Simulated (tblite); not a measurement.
## Geometry relaxation of C₅H₁₂GeS

- system: C₅H₁₂GeS
- method: GFN2-xTB geometry optimisation, gas phase (tblite 0.8.0)

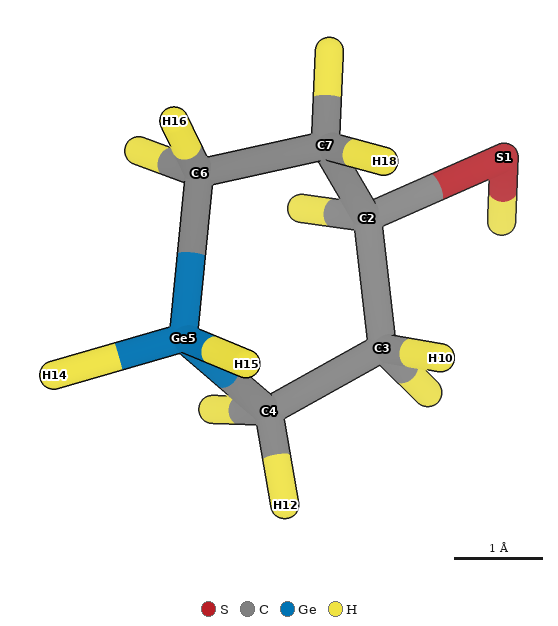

Figure 1. The input geometry (stick view, seen at a tilt; atoms are numbered from 1 in the order of the input). Sticks mark near contacts.

## Key numbers

| quantity | value |
| --- | --- |
| outcome | converged |
| total energy | −598.2421 eV |
| hardware | 1 CPU thread, shared host |
| peak memory | 0.18 GiB |

## Input
```
{"job": {"xc": "GFN2-xTB", "basis": "xTB", "kind": "relax"}, "charge": 0, "multiplicity": 1}
S     -0.662900     2.831600    -0.751900
C     -0.175300     1.248700    -0.018600
C     -1.357100     0.262100    -0.050100
C     -1.133800    -0.989900     0.770900
Ge     0.451700    -1.923700     0.157900
C      1.723300    -0.477200    -0.073900
C      1.059700     0.710300    -0.778100
H     -1.535000     3.157200     0.314200
H      0.116200     1.440400     1.049900
H     -1.592300    -0.018200    -1.101600
H     -2.272400     0.770000     0.349400
H     -2.011800    -1.678300     0.694300
H     -0.999100    -0.724900     1.857500
H      0.954500    -2.959400     1.186600
H      0.160300    -2.568400    -1.221700
H      2.584900    -0.837300    -0.661700
H      2.099000    -0.160500     0.931600
H      0.765600     0.406100    -1.806100
H      1.814500     1.520700    -0.856200
```

The first line tells a small driver script what to run in tblite; the rest is the geometry in Å.

Run as:
```bash
OMP_NUM_THREADS=1 python <driver script> task.json out
```

## Output
```
step      E/eV     max force
  0    -597.97699    1.510
  1    -598.12932    0.816
  2    -598.18145    0.351
  3    -598.19309    0.307
  4    -598.21014    0.249
  5    -598.21598    0.229
  6    -598.22478    0.200
  7    -598.23066    0.194
  8    -598.23548    0.138
  9    -598.23722    0.078
 10    -598.23791    0.060
 11    -598.23851    0.077
 12    -598.23918    0.075
 13    -598.23963    0.048
 14    -598.23988    0.039
 15    -598.23988    0.039
 16    -598.23999    0.034
 17    -598.24042    0.034
 18    -598.24050    0.029
 19    -598.24074    0.025
 20    -598.24085    0.025
 21    -598.24101    0.028
 22    -598.24113    0.022
 23    -598.24122    0.026
 24    -598.24128    0.023
 25    -598.24133    0.016
 26    -598.24137    0.014
 27    -598.24141    0.016
 28    -598.24144    0.015
 29    -598.24147    0.016
 30    -598.24151    0.013
 31    -598.24154    0.014
 32    -598.24156    0.014
 33    -598.24158    0.012
 34    -598.24160    0.013
 35    -598.24163    0.014
 36    -598.24166    0.017
 37    -598.24170    0.017
 38    -598.24176    0.024
 39    -598.24184    0.026
 40    -598.24192    0.019
 41    -598.24197    0.014
 42    -598.24200    0.010
 43    -598.24201    0.008
 44    -598.24203    0.009
 45    -598.24204    0.009
 46    -598.24205    0.005
 47    -598.24205    0.005
 48    -598.24206    0.005
 49    -598.24206    0.005
 50    -598.24207    0.004
```

## Trajectory as extended XYZ (Å, eV, eV/Å), 12 frames, from step=0 to step=50
```
19
Properties=species:S:1:pos:R:3:forces:R:3 step=0 energy=-597.97699
S    -0.6629    2.8316   -0.7519   -0.9330   0.6050   1.0210
C    -0.1753    1.2487   -0.0186    0.5120  -1.0620   0.5460
C    -1.3571    0.2621   -0.0501   -0.8100   0.4780  -0.2050
C    -1.1338   -0.9899    0.7709   -0.5620  -0.4520   1.0170
Ge    0.4517   -1.9237    0.1579    0.1500  -0.9190  -0.2600
C     1.7233   -0.4772   -0.0739    0.6360   0.3160   0.3280
C     1.0597    0.7103   -0.7781    0.1290   0.2180  -0.0830
H    -1.5350    3.1572    0.3142    0.7960  -0.1950  -1.1290
H     0.1162    1.4404    1.0499   -0.1910  -0.0880  -0.7730
H    -1.5923   -0.0182   -1.1016    0.2600   0.2250   0.5070
H    -2.2724    0.7700    0.3494    0.5780  -0.1460  -0.3180
H    -2.0118   -1.6783    0.6943    0.4240   0.7110   0.1870
H    -0.9991   -0.7249    1.8575   -0.2580  -0.2020  -0.8930
H     0.9545   -2.9594    1.1866   -0.1880   0.2020  -0.4440
H     0.1603   -2.5684   -1.2217    0.1530   0.0630   0.5690
H     2.5849   -0.8373   -0.6617   -0.1760   0.3940   0.2510
H     2.0990   -0.1605    0.9316   -0.1500  -0.1570  -0.7490
H     0.7656    0.4061   -1.8061    0.0790   0.2550   0.5270
H     1.8145    1.5207   -0.8562   -0.4480  -0.2480  -0.0970
19
Properties=species:S:1:pos:R:3:forces:R:3 step=4 energy=-598.21014
S    -0.6826    2.8426   -0.7179    0.1670  -0.1430  -0.1170
C    -0.1701    1.2048   -0.0107    0.0440   0.1260   0.0730
C    -1.3648    0.2577   -0.0420   -0.0850   0.1060  -0.0820
C    -1.1407   -1.0028    0.7805   -0.1130  -0.0980   0.1560
Ge    0.4569   -1.9495    0.1494    0.0050   0.0900   0.0310
C     1.7312   -0.4754   -0.0740    0.1260   0.0140   0.0500
C     1.0604    0.7074   -0.7669   -0.0430   0.0400  -0.0420
H    -1.5088    3.1525    0.2733   -0.0590   0.0250   0.0470
H     0.1111    1.4297    1.0211    0.0160  -0.0700   0.0840
H    -1.5754   -0.0054   -1.0807    0.0410  -0.0290  -0.0710
H    -2.2534    0.7793    0.3361    0.0880   0.0100  -0.0030
H    -2.0186   -1.6453    0.7133   -0.1020   0.0770   0.0530
H    -1.0176   -0.7316    1.8324   -0.0180  -0.0260  -0.0220
H     0.9424   -2.9564    1.1518   -0.0120  -0.1210  -0.0940
H     0.1725   -2.5753   -1.1832    0.0350  -0.1620   0.0240
H     2.5933   -0.8051   -0.6527    0.0850   0.1370  -0.0320
H     2.1018   -0.1609    0.9046    0.0120  -0.0010  -0.0250
H     0.7659    0.4217   -1.7780   -0.0780  -0.0230  -0.0730
H     1.7868    1.5214   -0.8639   -0.1090   0.0500   0.0420
19
Properties=species:S:1:pos:R:3:forces:R:3 step=9 energy=-598.23722
S    -0.6590    2.8251   -0.7233    0.0160   0.0430   0.0190
C    -0.1667    1.1999    0.0027   -0.0120  -0.0370   0.0130
C    -1.3646    0.2586   -0.0444    0.0010  -0.0160   0.0370
C    -1.1601   -1.0061    0.7879    0.0270   0.0310  -0.0240
Ge    0.4571   -1.9403    0.1515   -0.0070  -0.0400  -0.0200
C     1.7472   -0.4659   -0.0790   -0.0280   0.0090  -0.0130
C     1.0529    0.7075   -0.7675    0.0140   0.0180   0.0160
H    -1.5033    3.1540    0.2548    0.0140   0.0050  -0.0520
H     0.1154    1.4089    1.0388    0.0020  -0.0230   0.0240
H    -1.5592   -0.0063   -1.0883   -0.0010   0.0060   0.0390
H    -2.2412    0.7932    0.3320   -0.0720   0.0030  -0.0300
H    -2.0569   -1.6235    0.7330    0.0210  -0.0150  -0.0260
H    -1.0283   -0.7352    1.8368    0.0060   0.0290   0.0260
H     0.9359   -2.9886    1.1160    0.0120  -0.0360   0.0110
H     0.1865   -2.6191   -1.1611    0.0030  -0.0350  -0.0180
H     2.6211   -0.7608   -0.6599   -0.0160  -0.0120  -0.0150
H     2.1114   -0.1545    0.9017   -0.0050   0.0390   0.0110
H     0.7466    0.4226   -1.7789   -0.0120  -0.0030   0.0410
H     1.7554    1.5397   -0.8603    0.0380   0.0320  -0.0400
19
Properties=species:S:1:pos:R:3:forces:R:3 step=13 energy=-598.23963
S    -0.6506    2.8285   -0.7215    0.0450  -0.0100   0.0130
C    -0.1670    1.1993    0.0073    0.0040   0.0460   0.0070
C    -1.3668    0.2599   -0.0405    0.0000   0.0230  -0.0160
C    -1.1588   -1.0038    0.7893    0.0060  -0.0120   0.0140
Ge    0.4571   -1.9450    0.1494    0.0160   0.0150   0.0100
C     1.7464   -0.4637   -0.0793    0.0020  -0.0060   0.0120
C     1.0539    0.7113   -0.7654   -0.0200  -0.0090   0.0060
H    -1.5030    3.1564    0.2458   -0.0270   0.0220  -0.0060
H     0.1157    1.4030    1.0449   -0.0070   0.0010   0.0050
H    -1.5584   -0.0062   -1.0835    0.0040  -0.0060  -0.0110
H    -2.2512    0.7931    0.3263    0.0160  -0.0180  -0.0040
H    -2.0540   -1.6240    0.7297    0.0240  -0.0010   0.0050
H    -1.0277   -0.7313    1.8394    0.0020  -0.0110  -0.0180
H     0.9373   -2.9974    1.1148   -0.0060   0.0100  -0.0180
H     0.1879   -2.6297   -1.1635    0.0030  -0.0050   0.0110
H     2.6189   -0.7596   -0.6626   -0.0170  -0.0020   0.0080
H     2.1102   -0.1482    0.9016   -0.0060  -0.0100  -0.0180
H     0.7422    0.4221   -1.7731   -0.0120   0.0080  -0.0010
H     1.7579    1.5447   -0.8665   -0.0280  -0.0330  -0.0010
19
Properties=species:S:1:pos:R:3:forces:R:3 step=18 energy=-598.24050
S    -0.6437    2.8314   -0.7178    0.0230   0.0180   0.0030
C    -0.1671    1.2018    0.0096   -0.0080  -0.0100   0.0030
C    -1.3656    0.2611   -0.0422   -0.0090  -0.0090   0.0110
C    -1.1571   -1.0031    0.7886    0.0110  -0.0120   0.0010
Ge    0.4585   -1.9437    0.1499   -0.0070  -0.0130  -0.0040
C     1.7453   -0.4638   -0.0790   -0.0040  -0.0120   0.0010
C     1.0505    0.7096   -0.7647    0.0050   0.0050   0.0030
H    -1.5064    3.1602    0.2410   -0.0170   0.0110  -0.0100
H     0.1148    1.4030    1.0480   -0.0040  -0.0060  -0.0020
H    -1.5568   -0.0067   -1.0854    0.0130   0.0100   0.0070
H    -2.2503    0.7909    0.3257   -0.0140   0.0040  -0.0050
H    -2.0507   -1.6250    0.7302    0.0080   0.0000  -0.0070
H    -1.0268   -0.7325    1.8387    0.0060   0.0070  -0.0050
H     0.9369   -2.9973    1.1119    0.0040  -0.0040   0.0070
H     0.1891   -2.6314   -1.1608    0.0020   0.0000   0.0010
H     2.6170   -0.7597   -0.6624   -0.0010  -0.0010  -0.0070
H     2.1100   -0.1489    0.9010   -0.0020   0.0040  -0.0010
H     0.7381    0.4227   -1.7729   -0.0200  -0.0060   0.0120
H     1.7544    1.5407   -0.8670    0.0140   0.0140  -0.0090
19
Properties=species:S:1:pos:R:3:forces:R:3 step=22 energy=-598.24113
S    -0.6324    2.8392   -0.7111    0.0020  -0.0120   0.0020
C    -0.1682    1.2026    0.0123    0.0090   0.0140   0.0120
C    -1.3660    0.2610   -0.0416    0.0070   0.0180  -0.0070
C    -1.1539   -1.0040    0.7876   -0.0130   0.0150  -0.0020
Ge    0.4591   -1.9460    0.1501    0.0100   0.0060  -0.0010
C     1.7438   -0.4657   -0.0792    0.0050   0.0130  -0.0050
C     1.0485    0.7089   -0.7634   -0.0050   0.0030   0.0040
H    -1.5140    3.1665    0.2319   -0.0040  -0.0060  -0.0110
H     0.1125    1.4019    1.0507    0.0060  -0.0080   0.0200
H    -1.5518   -0.0044   -1.0860   -0.0080  -0.0020  -0.0010
H    -2.2529    0.7889    0.3246   -0.0010  -0.0060  -0.0050
H    -2.0460   -1.6274    0.7286   -0.0110  -0.0010   0.0030
H    -1.0233   -0.7319    1.8371    0.0010  -0.0010   0.0050
H     0.9381   -2.9976    1.1128    0.0040  -0.0110   0.0110
H     0.1899   -2.6322   -1.1596   -0.0020  -0.0140  -0.0170
H     2.6147   -0.7609   -0.6641    0.0020   0.0030  -0.0040
H     2.1091   -0.1497    0.9003    0.0020  -0.0020  -0.0020
H     0.7287    0.4212   -1.7692    0.0060  -0.0020   0.0050
H     1.7543    1.5390   -0.8692   -0.0090  -0.0070  -0.0070
19
Properties=species:S:1:pos:R:3:forces:R:3 step=27 energy=-598.24141
S    -0.6269    2.8408   -0.7083   -0.0010  -0.0030   0.0080
C    -0.1674    1.2043    0.0165    0.0010  -0.0070  -0.0040
C    -1.3655    0.2631   -0.0418   -0.0010  -0.0040   0.0060
C    -1.1541   -1.0027    0.7869    0.0020  -0.0060   0.0010
Ge    0.4599   -1.9468    0.1495   -0.0010  -0.0050   0.0010
C     1.7442   -0.4650   -0.0798    0.0010  -0.0040   0.0020
C     1.0471    0.7092   -0.7620    0.0050  -0.0030   0.0010
H    -1.5189    3.1671    0.2252   -0.0040  -0.0090  -0.0080
H     0.1133    1.3994    1.0565   -0.0010  -0.0030  -0.0080
H    -1.5508   -0.0030   -1.0864    0.0060   0.0080   0.0030
H    -2.2545    0.7880    0.3230    0.0000   0.0080   0.0020
H    -2.0461   -1.6267    0.7284   -0.0050   0.0080   0.0000
H    -1.0223   -0.7319    1.8368   -0.0020   0.0000  -0.0020
H     0.9392   -2.9992    1.1148   -0.0060   0.0110  -0.0100
H     0.1903   -2.6353   -1.1614    0.0040   0.0000   0.0090
H     2.6145   -0.7598   -0.6661    0.0010   0.0060  -0.0020
H     2.1099   -0.1503    0.8998    0.0060  -0.0020  -0.0010
H     0.7253    0.4199   -1.7666   -0.0050   0.0010   0.0040
H     1.7529    1.5382   -0.8723   -0.0010   0.0040   0.0000
19
Properties=species:S:1:pos:R:3:forces:R:3 step=31 energy=-598.24154
S    -0.6233    2.8407   -0.7056    0.0040   0.0010  -0.0020
C    -0.1666    1.2035    0.0188    0.0010   0.0040  -0.0030
C    -1.3653    0.2636   -0.0410    0.0020   0.0060  -0.0030
C    -1.1540   -1.0028    0.7863   -0.0090   0.0060   0.0010
Ge    0.4599   -1.9471    0.1489    0.0000   0.0130  -0.0010
C     1.7450   -0.4655   -0.0799    0.0030   0.0050  -0.0040
C     1.0470    0.7087   -0.7610   -0.0020   0.0020  -0.0020
H    -1.5239    3.1646    0.2198   -0.0100  -0.0090   0.0020
H     0.1142    1.3970    1.0589    0.0010   0.0000  -0.0030
H    -1.5490   -0.0004   -1.0862    0.0010   0.0000   0.0000
H    -2.2545    0.7894    0.3226    0.0060   0.0000   0.0060
H    -2.0477   -1.6240    0.7284   -0.0030  -0.0080  -0.0030
H    -1.0223   -0.7320    1.8361    0.0030   0.0000   0.0030
H     0.9384   -2.9979    1.1139    0.0010  -0.0040   0.0070
H     0.1916   -2.6375   -1.1603    0.0000  -0.0010  -0.0030
H     2.6149   -0.7575   -0.6679    0.0020  -0.0070  -0.0010
H     2.1122   -0.1512    0.8993    0.0010  -0.0030  -0.0010
H     0.7225    0.4192   -1.7647    0.0000  -0.0030   0.0000
H     1.7514    1.5386   -0.8740    0.0020  -0.0030   0.0060
19
Properties=species:S:1:pos:R:3:forces:R:3 step=36 energy=-598.24166
S    -0.6206    2.8420   -0.7033   -0.0050   0.0000   0.0100
C    -0.1655    1.2038    0.0198    0.0050   0.0020  -0.0010
C    -1.3650    0.2653   -0.0406    0.0020   0.0020   0.0030
C    -1.1559   -1.0018    0.7861    0.0100  -0.0030  -0.0030
Ge    0.4593   -1.9451    0.1487    0.0050  -0.0160   0.0040
C     1.7465   -0.4652   -0.0810   -0.0050  -0.0080   0.0020
C     1.0471    0.7087   -0.7609    0.0050  -0.0020   0.0010
H    -1.5315    3.1578    0.2153   -0.0040  -0.0060  -0.0050
H     0.1158    1.3955    1.0601    0.0010   0.0040  -0.0010
H    -1.5481    0.0022   -1.0862   -0.0080   0.0020   0.0040
H    -2.2528    0.7916    0.3248   -0.0050   0.0030  -0.0020
H    -2.0497   -1.6234    0.7272    0.0070   0.0030   0.0000
H    -1.0222   -0.7324    1.8362   -0.0080   0.0000  -0.0030
H     0.9373   -2.9968    1.1147   -0.0030   0.0070  -0.0010
H     0.1928   -2.6389   -1.1597   -0.0010   0.0060   0.0010
H     2.6157   -0.7581   -0.6698   -0.0070  -0.0030   0.0010
H     2.1148   -0.1526    0.8984    0.0000   0.0030  -0.0040
H     0.7207    0.4180   -1.7637    0.0090   0.0070   0.0000
H     1.7515    1.5386   -0.8735    0.0020   0.0000  -0.0060
19
Properties=species:S:1:pos:R:3:forces:R:3 step=40 energy=-598.24192
S    -0.6142    2.8474   -0.6942    0.0040  -0.0180   0.0060
C    -0.1616    1.2056    0.0229    0.0010  -0.0060  -0.0030
C    -1.3640    0.2700   -0.0387    0.0080   0.0020   0.0020
C    -1.1561   -1.0002    0.7841   -0.0010   0.0080   0.0000
Ge    0.4588   -1.9454    0.1494    0.0060   0.0170  -0.0040
C     1.7480   -0.4674   -0.0828   -0.0030   0.0070   0.0010
C     1.0492    0.7087   -0.7605   -0.0040  -0.0020   0.0030
H    -1.5547    3.1379    0.2021   -0.0090   0.0060   0.0000
H     0.1209    1.3942    1.0638    0.0000  -0.0020  -0.0110
H    -1.5497    0.0095   -1.0847   -0.0050   0.0080   0.0090
H    -2.2502    0.7983    0.3296    0.0070  -0.0120  -0.0040
H    -2.0500   -1.6214    0.7232    0.0020   0.0030  -0.0060
H    -1.0250   -0.7334    1.8350    0.0000   0.0000   0.0030
H     0.9340   -2.9930    1.1189    0.0030  -0.0100   0.0090
H     0.1951   -2.6399   -1.1585   -0.0050  -0.0010  -0.0020
H     2.6146   -0.7630   -0.6745   -0.0100   0.0020   0.0010
H     2.1210   -0.1544    0.8945   -0.0010  -0.0030   0.0010
H     0.7200    0.4177   -1.7623    0.0080   0.0140  -0.0010
H     1.7542    1.5382   -0.8747   -0.0010  -0.0120  -0.0050
19
Properties=species:S:1:pos:R:3:forces:R:3 step=45 energy=-598.24204
S    -0.6129    2.8472   -0.6909   -0.0040   0.0020   0.0000
C    -0.1602    1.2053    0.0234    0.0030   0.0040  -0.0010
C    -1.3630    0.2711   -0.0378    0.0010   0.0020   0.0000
C    -1.1559   -0.9993    0.7840    0.0010  -0.0030   0.0000
Ge    0.4590   -1.9445    0.1499    0.0020  -0.0080   0.0040
C     1.7481   -0.4673   -0.0831   -0.0010  -0.0030  -0.0010
C     1.0498    0.7087   -0.7607    0.0030   0.0010  -0.0010
H    -1.5630    3.1319    0.1979    0.0010   0.0020  -0.0050
H     0.1231    1.3933    1.0639    0.0030  -0.0050   0.0020
H    -1.5512    0.0128   -1.0836    0.0020  -0.0020  -0.0020
H    -2.2485    0.7990    0.3314   -0.0020   0.0000   0.0050
H    -2.0497   -1.6201    0.7205   -0.0020  -0.0010  -0.0010
H    -1.0261   -0.7336    1.8354   -0.0020   0.0000   0.0010
H     0.9330   -2.9927    1.1212   -0.0010   0.0020  -0.0040
H     0.1949   -2.6398   -1.1581   -0.0030   0.0020   0.0040
H     2.6130   -0.7645   -0.6761    0.0010   0.0020   0.0000
H     2.1227   -0.1550    0.8939   -0.0020   0.0010  -0.0020
H     0.7214    0.4198   -1.7632    0.0000   0.0020  -0.0010
H     1.7559    1.5369   -0.8753    0.0020   0.0030   0.0030
19
Properties=species:S:1:pos:R:3:forces:R:3 step=50 energy=-598.24207
S    -0.6121    2.8480   -0.6896    0.0030  -0.0010  -0.0020
C    -0.1593    1.2057    0.0240   -0.0020  -0.0030   0.0010
C    -1.3624    0.2718   -0.0373   -0.0010  -0.0030   0.0020
C    -1.1559   -0.9993    0.7838    0.0000  -0.0010   0.0010
Ge    0.4591   -1.9449    0.1507   -0.0030   0.0030  -0.0010
C     1.7480   -0.4677   -0.0838    0.0010   0.0020  -0.0020
C     1.0503    0.7090   -0.7609   -0.0010   0.0010   0.0000
H    -1.5676    3.1297    0.1939   -0.0010   0.0010   0.0000
H     0.1249    1.3915    1.0647    0.0000   0.0030   0.0000
H    -1.5509    0.0142   -1.0833    0.0000   0.0000   0.0020
H    -2.2479    0.7991    0.3334    0.0020   0.0010  -0.0010
H    -2.0501   -1.6196    0.7191    0.0020   0.0000   0.0010
H    -1.0270   -0.7340    1.8355   -0.0020  -0.0020   0.0000
H     0.9326   -2.9928    1.1217    0.0020  -0.0020   0.0010
H     0.1940   -2.6399   -1.1568   -0.0030  -0.0020  -0.0010
H     2.6127   -0.7645   -0.6772    0.0010  -0.0010   0.0000
H     2.1231   -0.1553    0.8930   -0.0010   0.0000   0.0000
H     0.7215    0.4211   -1.7636    0.0010   0.0010   0.0000
H     1.7569    1.5369   -0.8749    0.0000   0.0010   0.0020
```

Time and hardware: the GFN2-xTB geometry optimisation behind this (19 atoms in its input) took 0.46 s of wall time on one thread of Intel Xeon at 2.8 GHz. The machine was shared with other jobs.
